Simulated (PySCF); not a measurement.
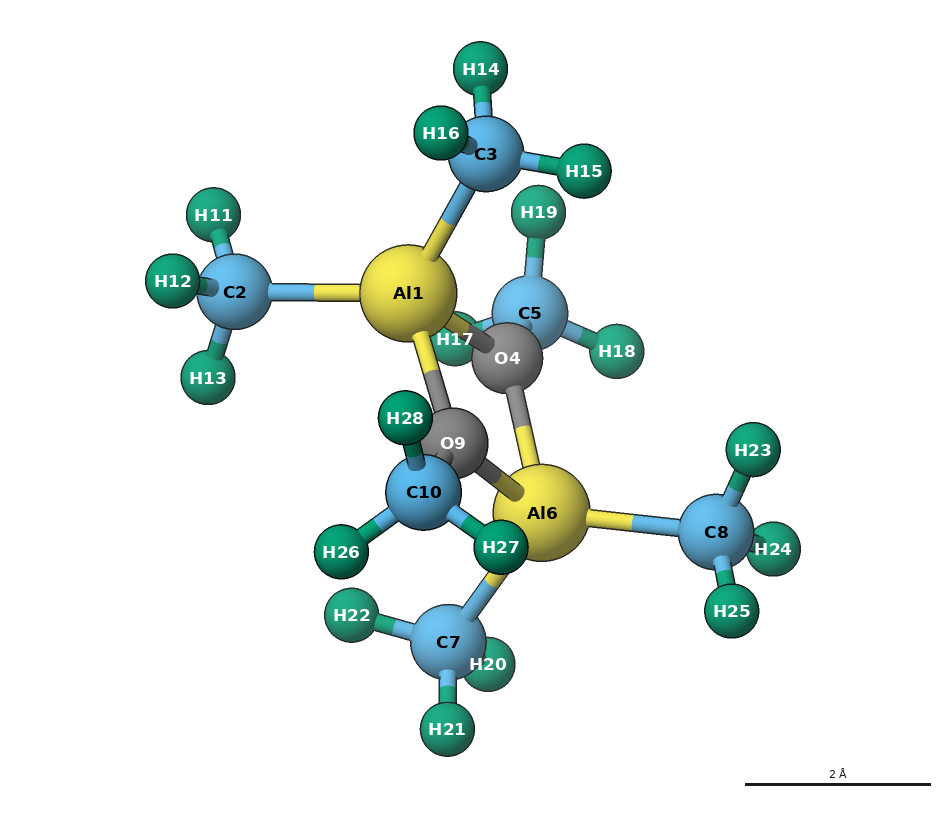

Atoms carry their numbers in the input. The geometry was computed by an optimisation with PBE0-D3(BJ)/def2-SVP. No frequency run is at hand to confirm it as a minimum.

Estimate the angles Al1–C2–H12, Al1–C2–H13, Al1–C3–H14, Al1–O9–Al6, O4–C5–H17, O4–Al6–C8, O4–Al6–O9, Al6–C7–H22, C7–Al6–O9, C8–Al6–O9, O9–C10–H26, O9–C10–H28.

```tsv
angle	degrees
Al1–C2–H12	112.0
Al1–C2–H13	111.8
Al1–C3–H14	111.9
Al1–O9–Al6	99.8
O4–C5–H17	111.2
O4–Al6–C8	112.4
O4–Al6–O9	80.1
Al6–C7–H22	111.8
C7–Al6–O9	112.0
C8–Al6–O9	111.5
O9–C10–H26	111.1
O9–C10–H28	110.4
```

Run time: the PBE0-D3(BJ)/def2-SVP geometry optimisation behind this (28 atoms in its input) took 5.2 min of wall time on 2 threads of Intel Xeon 6975P-C, with a peak memory of 1.7 GiB. The host was shared with other jobs.
